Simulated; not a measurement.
# W2C monolayer: modes against uniaxial strain along the armchair direction, normal to a, with the width clamped, part 2 of 3

Aim: how do the optical modes of W2C monolayer shift and split under this strain?

DFT PBE, scalar-relativistic, plane waves, PAW; PAW set soft_1.

So far. Step 4 (Tight relaxation): The largest force component left is 0.010 meV/Å, within the tolerances set.

**5. Zone-centre response at rest**

Phonons follow from the second derivative of the energy, found here by linear response.

The modes at rest are the reference of the series.

File input.yaml:

```yaml
crystal:
  lattice:
    - [2.8739283236, 0.0, 0.0]
    - [-1.4369641618, 2.4888949369, 0.0]
    - [0.0, 0.0, 28.6]
  atoms:
    - { symbol: C, position: [0.0, 0.0, 0.3496503497] }
    - { symbol: W, position: [0.3333333333, 0.6666666667, 0.395965656] }
    - { symbol: W, position: [0.6666666667, 0.3333333333, 0.3033350434] }
  periodic: [true, true, false]
kpoints:
  mp_grid: { grid: [18, 18, 1] }
hamiltonian:
  xc: pbe
  pseudopotentials: { kind: paw, paw: { folder: soft_1 } }
scf:
  occupations: { method: methfessel_paxton, width: 0.2 }
output:
  eigenvalues: true
phonons:
  method: dfpt
```

Launch:

```sh
$ dft run input.yaml --threads 4 --pin off --max-ram 16384MiB --backend cpu --events-out ev --progress --plain --runs-dir out
```

Numbers of over 12 decimals in the logs are rounded to 6 here.

The log of the run:

```text
Warning: crystal.symmetry: narrowed to the stabiliser of the run's FFT grids — unitary ops 12 → 6. A phonons.method: dfpt run fills in the rows of the dynamical matrix that it does not solve by its symmetry operations, which is exact only for operations that map its FFT grids onto themselves: filled in by any other, the frequencies could depend on the order in which like atoms are typed, or, by more than the grids' own error, on where the crystal sits among the grids' points. Excluded: 6 operations. The run can therefore solve more perturbations, solve them on more k-points, or both, and cost more. [rest of the remark cut]
[...]
Crystal: 3 atoms, lattice volume = 204.573 Å³
Basis set: ecut = 420 eV, 3995 PW (Γ), exchange–correlation on 40×40×384 points (8 copies of the dense FFT grid, shifted against one another)
Bands: 20, of which v1, the nominal top of the filled ones, is band 16 counted from 1 (15 counted from 0)
Symmetry: 12 space group operations
k-points: 91 of 324 (irreducible under 2 space group operations, time reversal used)
[...]
SCF iter   1: F=—  HF=-21022.484030 eV  |F-HF|=—  |Δ(HF+E_count)|=         —  Δρ=5.41e-2  dr2=1.36e1  ethr=3.10e-3  ⟨swp⟩=11.9  Hψ=33025  notcnv=0
automatic band count: the SCF goes on with 24 bands, as 20 were too few: they end inside the smearing window of the response
[...]
SCF iter   2: F=—  HF=-21024.757049 eV  |F-HF|=—  |Δ(HF+E_count)|=    2.27e0  S|Δr|=    0.00e0  Δρ=7.15e-2  dr2=2.68e1  ethr=3.10e-3  ⟨swp⟩=5.5  Hψ=7587  notcnv=0  defer=246
[...]
SCF iter  12: F=-21019.722798 eV  HF=-21019.722798 eV  |F-HF|=7.28e-11  |Δ(HF+E_count)|=  3.78e-10  S|Δr|=    0.00e0  Δρ=2.91e-8  dr2=2.23e-12  ethr=1.00e-12  ⟨swp⟩=25.1  Hψ=21732  notcnv=0
SCF 1 converged in 12 iterations: F = -21019.722798 eV  dr2 = 2.23e-12
[...]
DFPT response loops at Γ: preconditioner auto → none (partly filled bands, converged f_vac=0.743); β = 0.50; Broyden in place of MSR1
SCF converged after 12 iterations
[...]
Free energy (F): -21019.722798 eV
[...]
Internal energy: -21019.722581 eV  (E = F + TS)
E sigma→0 (E₀):  -21019.722744 eV
Entropy (-TS):   -0.000217 eV (-0.072 meV/atom)
Fermi energy:    -5.200162 eV
[...]
--- Band table (eV; the first three rows and the last of 91) ---
  k-point 0: bands = [... 12 lower, -8.9393, -6.1986, -6.1356, -5.9886, -5.9886, -3.9259, -3.9259, -3.5795, ... 4 higher]
  k-point 1: bands = [... 12 lower, -8.8540, -6.2992, -6.1574, -6.0558, -5.8841, -4.2691, -4.1057, -3.5264, ... 4 higher]
  k-point 2: bands = [... 12 lower, -8.6692, -6.6351, -6.5152, -5.9003, -5.5757, -4.5149, -4.2930, -3.5088, ... 4 higher]
  k-point 90: bands = [... 12 lower, -7.6524, -6.8451, -6.5689, -5.7834, -4.2717, -3.3481, -2.2269, -1.1216, ... 4 higher]
--- Phonons (Γ-DFPT): 6 representative perturbations + reference, on 91 of 324 k-points (Σ response iterations 32) ---
  ASR residual: 4.505e-5 → 0.000e0 eV/Å²; symmetrization residual: 1.143e-5 eV/Å²
  The last average, over the group as it would stand without the narrowing to the FFT grids, took up to 9.682e-7 eV/Å² of the zone centre's force constants
  ASR residual per site (eV/Å²): 4.50e-5 2.94e-5 2.74e-5
  Γ frequencies (cm⁻¹): 0.00 0.00 0.00 93.60 93.60 157.34 579.33 579.33 713.17
  non-analytic LO–TO correction: not included (Born effective charges unavailable; polar crystals: no LO–TO splitting at Γ)
```

Run time: 73 s. Hardware: 4 threads of Arm Neoverse V2, shared host; peak memory 1.4 GiB.

Reading the cycles: dr2 is the Hartree energy of the density residual (eV), the measure of convergence; HF is the Harris–Foulkes estimate of the energy, which meets the free energy F at convergence.

This step gave:

```yaml
sum_rule_residual_before_enforcement: 4.50e-5 eV/Å²
point_group: -3m
highest_optical_mode_at_the_zone_centre_no_lo_to_term: 713.2 cm⁻¹
lowest_optical_zone_centre_mode: 93.6 cm⁻¹
```

Patterns of degenerate modes are one choice out of their space. The modes at Γ (shares of kinetic energy by element, %):

```
mode  frequency (cm⁻¹)  symmetry  C %  W %
   1               0.0  acoustic    3   97
   2               0.0  acoustic    3   97
   3               0.0  acoustic    3   97
   4              93.6        Eg    0  100
   5              93.6        Eg    0  100
   6             157.3       A1g    0  100
   7             579.3        Eu   97    3
   8             579.3        Eu   97    3
   9             713.2       A2u   97    3
```

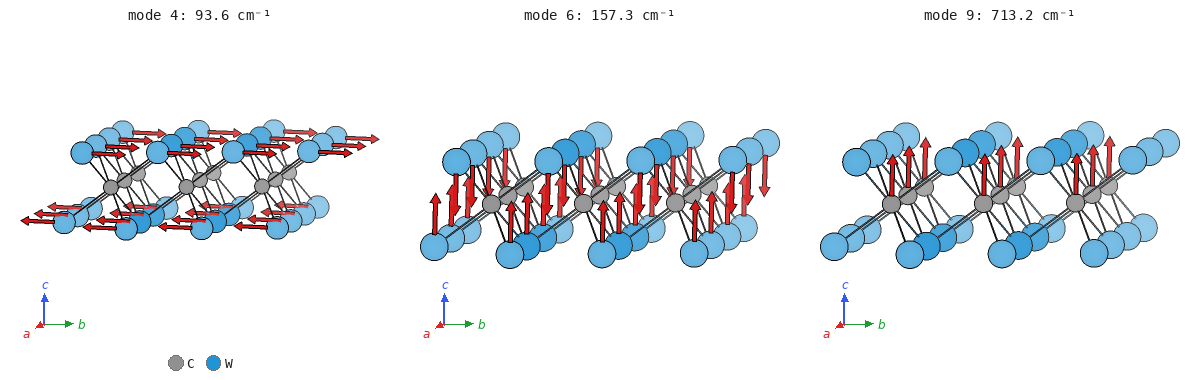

Displacement patterns of modes 4, 6 and 9 at Γ; arrows are exaggerated. 2×2×1 cells are drawn. Some periodic images of atoms are drawn too.

Before it was imposed, the acoustic sum rule was missed by 4.5e-5 eV/Å². Small misses are needed for a sound result but don't prove that mesh and cutoff are converged. The lowest optical mode is real, 93.6 cm⁻¹.

**6. A member of the series: uniaxial strain of +5 % along the armchair direction, normal to a, with the width clamped**

The cell takes a uniaxial strain of +5 % along the armchair direction, normal to a, with the width clamped. The cell is held, and the atoms relax in it.

input.yaml, the sections that differ from step 5:

```yaml
crystal:
  lattice:
    - [2.8739283236, 0.0, 0.0]
    - [-1.4369641618, 2.6133396839, 0.0]
    - [0.0, 0.0, 28.6]
  atoms:
    - { symbol: C, position: [0.0, 0.0, 0.3496503497] }
    - { symbol: W, position: [0.3262808402, 0.6525616804, 0.3939772525] }
    - { symbol: W, position: [0.6737191598, 0.3474383196, 0.3053234469] }
  periodic: [true, true, false]
output:
  forces: true
  stress: true
  eigenvalues: true
relax:
  adjacent_minimum: "off"
  f_tol: 0.001
  max_steps: 60
# kpoints, hamiltonian, scf: as in step 5
# phonons: removed
```

The log of the run:

```text
[...]
--- Relaxed structure (5 steps of the walk, 5 accepted, 0 SCFs on fresh bases) ---
  F+E_penalty+E_count = -21019.63544203 eV   max|allowed force component| = 2.921e-5 eV/Å
  cell:  # Å, volume = 214.8018 Å³
    - [2.8739283236, 0.0, 0.0]
    - [-1.4369641618, 2.6133396839, 0.0]
    - [0.0, 0.0, 28.6]
  atoms:
    - { symbol: C, position: [0, 0, 0.349650] }
    - { symbol: W, position: [0.325796, 0.651592, 0.393444] }
    - { symbol: W, position: [0.674204, 0.348408, 0.305857] }
[key lines of the parts left out:]
SCF converged after 4 iterations
Free energy (F): -21019.635442 eV
Fermi energy:    -5.170437 eV
P = ½ c Tr σ = -2.8404 N/m
```

Run time: 28 s. Hardware: 4 threads; peak memory 0.67 GiB.

The steps of the relaxation:

```
step  energy less that of the first step (eV)  largest force component (eV/Å)
   1                                   0.0000                          0.1921
   2                                  -0.0029                          0.0469
   3                                  -0.0030                          0.0050
   4                                  -0.0030                          0.0016
   5                                  -0.0030                          0.0000
```

The run keeps the 4 symmetry operations that it works with, so distortions that break them were not tested.

The atoms that moved most (Å):

```
atom     dx      dy      dz  length
  W3  0.000   0.003   0.015   0.015
  W2  0.000  -0.003  -0.015   0.015
```

The relaxed structure:

```cif
data_structure
_symmetry_space_group_name_H-M 'P 1'
_symmetry_Int_Tables_number 1
_cell_length_a 2.8739
_cell_length_b 2.9823
_cell_length_c 28.6000
_cell_angle_alpha 90.000
_cell_angle_beta 90.000
_cell_angle_gamma 118.805
_cell_volume 214.80
loop_
_atom_site_label
_atom_site_type_symbol
_atom_site_fract_x
_atom_site_fract_y
_atom_site_fract_z
_atom_site_occupancy
C1 C 0.00000 0.00000 0.34965 1
W2 W 0.32580 0.65159 0.39344 1
W3 W 0.67420 0.34841 0.30586 1
```

This step gave:

* area per atom: 2.504 Å²

The largest force component left is 0.029 meV/Å.

**7. Modes of this member: uniaxial strain of +5 % along the armchair direction, normal to a, with the width clamped**

The zone-centre modes follow for uniaxial strain of +5 % along the armchair direction, normal to a, with the width clamped.

input.yaml, the sections that differ from step 6:

```yaml
crystal:
  lattice:
    - [2.8739283236, 0.0, 0.0]
    - [-1.4369641618, 2.6133396839, 0.0]
    - [0.0, 0.0, 28.6]
  atoms:
    - { symbol: C, position: [0.0, 0.0, 0.3496503497] }
    - { symbol: W, position: [0.3257958609, 0.6515917217, 0.3934439814] }
    - { symbol: W, position: [0.6742041391, 0.3484082783, 0.305856718] }
  periodic: [true, true, false]
output:
  eigenvalues: true
phonons:
  method: dfpt
# kpoints, hamiltonian, scf: as in step 6
# relax: removed
```

The log of the run:

```text
[...]
Crystal: 3 atoms, lattice volume = 214.802 Å³
Basis set: ecut = 420 eV, 4123 PW (Γ), exchange–correlation on 40×40×384 points (8 copies of the dense FFT grid, shifted against one another)
Bands: 20, of which v1, the nominal top of the filled ones, is band 16 counted from 1 (15 counted from 0)
Symmetry: 4 space group operations
k-points: 91 of 324 (irreducible under 2 space group operations, time reversal used)
[...]
SCF iter   1: F=—  HF=-21022.409146 eV  |F-HF|=—  |Δ(HF+E_count)|=         —  Δρ=5.22e-2  dr2=1.33e1  ethr=3.10e-3  ⟨swp⟩=11.5  Hψ=32777  notcnv=0
[...]
SCF iter  11: F=-21019.635442 eV  HF=-21019.635442 eV  |F-HF|=9.82e-11  |Δ(HF+E_count)|=   1.39e-9  S|Δr|=    0.00e0  Δρ=3.37e-8  dr2=1.61e-12  ethr=1.00e-12  ⟨swp⟩=25.9  Hψ=22907  notcnv=0
SCF 1 converged in 11 iterations: F = -21019.635442 eV  dr2 = 1.61e-12
[...]
SCF converged after 11 iterations
[...]
Free energy (F): -21019.635442 eV
[...]
Internal energy: -21019.638700 eV  (E = F + TS)
E sigma→0 (E₀):  -21019.636257 eV
Entropy (-TS):   0.003258 eV (1.086 meV/atom)
Fermi energy:    -5.170431 eV
[...]
--- Band table (eV; the first three rows and the last of 91) ---
  k-point 0: bands = [... 12 lower, -8.3144, -6.7393, -6.2098, -6.1651, -5.7446, -4.4438, -4.3360, -4.1177, ... 4 higher]
  k-point 1: bands = [... 12 lower, -8.2720, -6.8682, -6.2775, -6.1009, -5.6651, -4.5659, -4.3838, -4.0734, ... 4 higher]
  k-point 2: bands = [... 12 lower, -8.1799, -7.1650, -6.5171, -5.9438, -5.4363, -4.6664, -4.4427, -3.9735, ... 4 higher]
  k-point 90: bands = [... 12 lower, -7.9460, -7.1435, -6.5241, -5.5603, -4.1315, -3.3071, -2.4020, -1.2643, ... 4 higher]
  ° read free of the cell's end (the report's vacuum.weakly_bound_levels)
[...]
ASR residual: 3.002e-5 → 0.000e0 eV/Å²; symmetrization residual: 4.205e-6 eV/Å²
[...]
ASR residual per site (eV/Å²): 3.00e-5 1.23e-5 1.21e-5
  Γ frequencies (cm⁻¹): 0.00 0.00 0.00 85.74 104.91 138.94 611.49 618.08 691.39
[...]
```

Wall time 1.7 min (4 threads); peak memory 1.5 GiB; 6.7 min of CPU time.

This step gave:

```
sum-rule residual before enforcement                    : 3.00e-5 eV/Å²
point group                                             : 2/m
highest optical mode at the zone centre (no LO-TO term) : 691.4 cm⁻¹
lowest optical zone-centre mode                         : 85.74 cm⁻¹
```

Patterns of degenerate modes are one choice out of their space. Modes at Γ, with each element's share of the kinetic energy:

```
mode  frequency (cm⁻¹)  symmetry  C %  W %
   1               0.0  acoustic    3   97
   2               0.0  acoustic    3   97
   3               0.0  acoustic    3   97
   4              85.7        Ag    0  100
   5             104.9        Bg    0  100
   6             138.9        Ag    0  100
   7             611.5        Bu   97    3
   8             618.1        Au   97    3
   9             691.4        Bu   97    3
```

The lowest optical mode is real, 85.7 cm⁻¹, and the highest lies at 691.4 cm⁻¹.

For the highest optical mode at the zone centre (no LO-TO term), step 5 gave 713 cm⁻¹; this run, with strain 5 %, gives 691 cm⁻¹ (-3 %).

**8. A member of the series: uniaxial strain of -3 % along the armchair direction, normal to a, with the width clamped**

The cell takes a uniaxial strain of -3 % along the armchair direction, normal to a, with the width clamped. The cell is held, and the atoms relax in it.

input.yaml, the sections that differ from step 7:

```yaml
crystal:
  lattice:
    - [2.8739283236, 0.0, 0.0]
    - [-1.4369641618, 2.4142280887, 0.0]
    - [0.0, 0.0, 28.6]
  atoms:
    - { symbol: C, position: [0.0, 0.0, 0.3496503497] }
    - { symbol: W, position: [0.3371765828, 0.6743531656, 0.3966542501] }
    - { symbol: W, position: [0.6628234172, 0.3256468344, 0.3026464493] }
  periodic: [true, true, false]
output:
  forces: true
  stress: true
  eigenvalues: true
relax:
  adjacent_minimum: "off"
  f_tol: 0.001
  max_steps: 60
# kpoints, hamiltonian, scf: as in step 7
# phonons: removed
```

The log of the run:

```text
[...]
Crystal: 3 atoms, lattice volume = 198.436 Å³
Basis set: ecut = 420 eV, 3895 PW (Γ), exchange–correlation on 40×40×384 points (8 copies of the dense FFT grid, shifted against one another)
Bands: 20, of which v1, the nominal top of the filled ones, is band 16 counted from 1 (15 counted from 0)
Symmetry: 4 space group operations
[...]
--- Relaxed structure (5 steps of the walk, 5 accepted, 0 SCFs on fresh bases) ---
  F+E_penalty+E_count = -21019.67447631 eV   max|allowed force component| = 9.742e-5 eV/Å
  cell:  # Å, volume = 198.4359 Å³
    - [2.8739283236, 0.0, 0.0]
    - [-1.4369641618, 2.4142280887, 0.0]
    - [0.0, 0.0, 28.6]
  atoms:
    - { symbol: C, position: [0.0, 0.0, 0.3496503497] }
    - { symbol: W, position: [0.338613, 0.677226, 0.396928] }
    - { symbol: W, position: [0.661387, 0.322774, 0.302373] }
[key lines of the parts left out:]
SCF converged after 2 iterations
Free energy (F): -21019.674476 eV
Fermi energy:    -5.149587 eV
P = ½ c Tr σ = 5.2476 N/m
```

It took 22 s on 4 threads; peak memory 0.66 GiB.

Relaxation path:

```
step  energy less that of the first step (eV)  largest force component (eV/Å)
   1                                   0.0000                          0.1653
   2                                  -0.0016                          0.0230
   3                                  -0.0016                          0.0115
   4                                  -0.0017                          0.0001
   5                                  -0.0017                          0.0001
```

Forces are held to the 4 operations that the run works with; a distortion that breaks them can't arise in this run.

The atoms that moved most (Å):

```
atom     dx      dy      dz  length
  W2  0.000   0.007   0.008   0.010
  W3  0.000  -0.007  -0.008   0.010
```

The relaxed structure:

```cif
data_structure
_symmetry_space_group_name_H-M 'P 1'
_symmetry_Int_Tables_number 1
_cell_length_a 2.8739
_cell_length_b 2.8095
_cell_length_c 28.6000
_cell_angle_alpha 90.000
_cell_angle_beta 90.000
_cell_angle_gamma 120.761
_cell_volume 198.44
loop_
_atom_site_label
_atom_site_type_symbol
_atom_site_fract_x
_atom_site_fract_y
_atom_site_fract_z
_atom_site_occupancy
C1 C 0.00000 0.00000 0.34965 1
W2 W 0.33861 0.67723 0.39693 1
W3 W 0.66139 0.32277 0.30237 1
```

Numbers from this step:

```yaml
area_per_atom: 2.313 Å²
```

The largest force component left is 0.097 meV/Å.

(Continued in part 3 of 3.)

[Logs are printed without paths, hosts, clocks, repeated set-up lines and the standing remarks that a program may print on its own settings, such as how far it seeks lower states.]

[Hosts, paths, dates, database ids (printed as entryN), source tags and the programs' standing remarks are cut or masked in the printed files.]
